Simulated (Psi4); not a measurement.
**CH4Cd (CdMeH): OMP2/def2-TZVP (core potential, density fitting for correlation)**

Aim: the energy change on altering one bond length of CH4Cd (CdMeH) at OMP2/def2-TZVP (core potential, density fitting for correlation), from 2 runs. 

The calculation is run with Psi4 1.11.

1 further run of the same task is left out (set aside as unsound or not needed).

## 1. The molecule

CH4Cd: 6 atoms, total charge 0, spin state singlet. SMILES: `[H][Cd][CH3]`. The shape comes from GFN2-xTB, which is rough for such elements, and wasn't checked as a minimum.

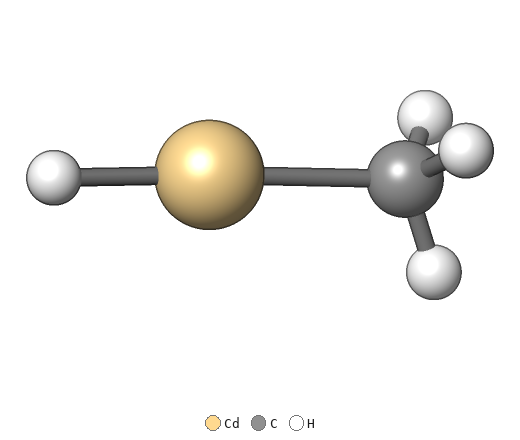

Viewed from a chosen angle; cadmium orange, carbon grey, hydrogen white.

## 2. A single-point energy at OMP2/def2-TZVP (core potential, density fitting for correlation)

The input, ch4cd.xyz:

```xyz
6
CH4Cd
Cd    -0.000800     0.032510    -1.368910
C      0.005670     0.005380     0.807370
H     -0.440930     0.901040     1.239670
H      1.014920    -0.070240     1.213800
H     -0.556200    -0.845730     1.194800
H     -0.022660    -0.022960    -3.086740
```

The input, job.py:

```python
import psi4

psi4.set_memory(1600000000)
psi4.set_num_threads(1)
psi4.set_output_file('output.dat', False)

with open('ch4cd.xyz') as f:
    atoms = ''.join(f.readlines()[2:])
geom = psi4.geometry('0 1\n' + atoms + 'symmetry c1\nno_reorient\nno_com')

psi4.set_options({
    'basis': 'def2-TZVP',
    'puream': True,
    'e_convergence': 1e-09,
    'd_convergence': 1e-08,
    'scf_type': 'pk',
    'num_frozen_docc': 1,
})

result, w = psi4.energy("omp2", return_wfn=True)
print('E =', round(result, 9))
```

Command:

```sh
$ python job.py
```

output.dat:

```text
[...]
    !!!  WARNING: ECP capability is in beta. Please check occupations closely.  !!!
[...]
  Running in c1 symmetry.
[...]
  Nuclear repulsion =   57.586481657519464
[...]
  Multiplicity = 1
[...]
  Nalpha       = 15
  Nbeta        = 15
[...]
    Number of basis functions: 95
[...]
   @RHF iter   1:  -206.90586229652175   -1.10835e+00   4.96895e-03 DIIS/ADIIS
[...]
   @RHF iter  11:  -207.03891496476425   -6.11067e-12   4.84637e-09 DIIS
[...]
    Orbital Energies [Eh]
    ---------------------
    Doubly Occupied:
       1A    -11.192326     2A     -4.828138     3A     -3.196436
       4A     -3.196434     5A     -3.190246     6A     -0.902768
       7A     -0.748816     8A     -0.748792     9A     -0.745110
      10A     -0.742728    11A     -0.742641    12A     -0.521376
      13A     -0.521119    14A     -0.420971    15A     -0.358785
[...]
  @RHF Final Energy:  -207.03891496476425
   => Energetics <=
    Nuclear Repulsion Energy =             57.5864816575194638
    One-Electron Energy =                -465.1374205562343604
    Two-Electron Energy =                 200.5120239339506441
    Total Energy =                       -207.0389149647642455
[...]
 Multipole Moments:
 ------------------------------------------------------------------------------------
     Multipole            Electronic (a.u.)      Nuclear  (a.u.)        Total (a.u.)
 ------------------------------------------------------------------------------------
 L = 1.  Multiply by 2.5417464519 to convert [e a0] to [Debye]
 Dipole X            :         -0.0136186            0.0248499            0.0112312
 Dipole Y            :         -1.1711035            1.2180986            0.0469951
 Dipole Z            :         41.6645648          -41.5219128            0.1426520
 Magnitude           :                                                    0.1506130
[...]
	Warning: cc_lambda option is changed to TRUE
	For this residual convergence, default PCG convergence is:     1.00e-07
[...]
	DF-MP2 Total Energy (a.u.)         :  -207.73618091869056
[...]
	DF-MP2 Total Energy (a.u.)         :  -207.74295077288090
[...]
	DF-OMP2 Total Energy (a.u.)        :  -207.74295077288272
[...]
```

On the terminal:

```text
E = -207.742950773
```

Wall time 29 s (1 thread of Intel Xeon Platinum 8259CL at 2.50GHz (Skylake/Cascade Lake), shared host); peak memory 0.35 GiB.

## 3. The distorted shape, same level

The input, job.inp:

```
memory 1600 mb

molecule mol {
  0 1
  Cd    -0.28753506     0.08286638    -2.70204758
  C     -0.27530853     0.03159811     1.41052559
  H     -1.11926022     1.72415021     2.22745420
  H      1.91792084    -0.13273436     2.29374957
  H     -1.33708895    -1.57676669     2.14266219
  H     -0.32884447    -0.02195673    -5.94827580
  units au
  symmetry c1
}

set globals {
  basis def2-TZVP
  reference rhf
  puream true
  e_convergence 1e-09
  d_convergence 1e-08
  scf_type pk
  num_frozen_docc 1
}

e = energy("omp2")
print_variables()
```

Command:

```sh
$ psi4 -n 1 job.inp job.out
```

job.out:

```text
[...]
    !!!  WARNING: ECP capability is in beta. Please check occupations closely.  !!!
[...]
  Running in c1 symmetry.
[...]
  Nuclear repulsion =   57.009948340227972
[...]
  Multiplicity = 1
[...]
  Nalpha       = 15
  Nbeta        = 15
[...]
    Number of basis functions: 95
[...]
   @RHF iter   1:  -206.89761913413645   -1.16939e+00   4.80993e-03 ADIIS/DIIS
[...]
   @RHF iter  11:  -207.02542754623158   -9.29390e-12   6.61061e-09 DIIS
[...]
    Orbital Energies [Eh]
    ---------------------
    Doubly Occupied:
       1A    -11.211144     2A     -4.829672     3A     -3.198001
       4A     -3.197978     5A     -3.191814     6A     -0.888514
       7A     -0.750359     8A     -0.750332     9A     -0.745737
      10A     -0.744216    11A     -0.743654    12A     -0.524657
      13A     -0.490111    14A     -0.421654    15A     -0.360185
[...]
  @RHF Final Energy:  -207.02542754623158
   => Energetics <=
    Nuclear Repulsion Energy =             57.0099483402279716
    One-Electron Energy =                -463.9746932338968008
    Two-Electron Energy =                 199.9393173474372247
    Total Energy =                       -207.0254275462315832
[...]
 Multipole Moments:
 ------------------------------------------------------------------------------------
     Multipole            Electronic (a.u.)      Nuclear  (a.u.)        Total (a.u.)
 ------------------------------------------------------------------------------------
 L = 1.  Multiply by 2.5417464519 to convert [e a0] to [Debye]
 Dipole X            :         -0.3116900            0.2565305           -0.0551595
 Dipole Y            :          0.4779998           -0.4255079            0.0524919
 Dipole Z            :        -22.0329021           22.1233378            0.0904357
 Magnitude           :                                                    0.1182226
[...]
	Warning: cc_lambda option is changed to TRUE
	For this residual convergence, default PCG convergence is:     1.00e-07
[...]
	DF-MP2 Total Energy (a.u.)         :  -207.72390245296830
[...]
	DF-MP2 Total Energy (a.u.)         :  -207.73097114681929
[...]
	DF-OMP2 Total Energy (a.u.)        :  -207.73097114682804
[...]
```

Wall time 29 s (1 thread of Intel Xeon Platinum 8259CL at 2.50GHz (Skylake/Cascade Lake), shared host); peak memory 0.35 GiB.

## 4. Summary of results

Level: OMP2/def2-TZVP (core potential, density fitting for correlation), 1 core orbital frozen.

| quantity | value |
| --- | --- |
| first shape: total energy | -207.74295 Eh |
| first shape: HOMO energy (Hartree–Fock orbitals) | -9.76 eV |
| first shape: LUMO energy (Hartree–Fock orbitals) | 1.77 eV |
| first shape: HOMO–LUMO gap (Hartree–Fock orbitals) | 11.53 eV |
| first shape: correlation energy (1 core orbital frozen) | -704.0 mEh |
| distorted shape: total energy | -207.73097 Eh |
| distorted shape: HOMO energy (Hartree–Fock orbitals) | -9.80 eV |
| distorted shape: LUMO energy (Hartree–Fock orbitals) | 1.75 eV |
| distorted shape: HOMO–LUMO gap (Hartree–Fock orbitals) | 11.55 eV |
| distorted shape: correlation energy (1 core orbital frozen) | -705.5 mEh |
| energy change with the C2–H4 bond stretched from 1.091 to 1.254 Å | 0.326 eV |

In words: With the C2–H4 bond stretched from 1.091 to 1.254 Å the energy rises by 0.33 eV (7.5 kcal/mol). The first shape isn't relaxed at this level, so the change isn't measured from a minimum.
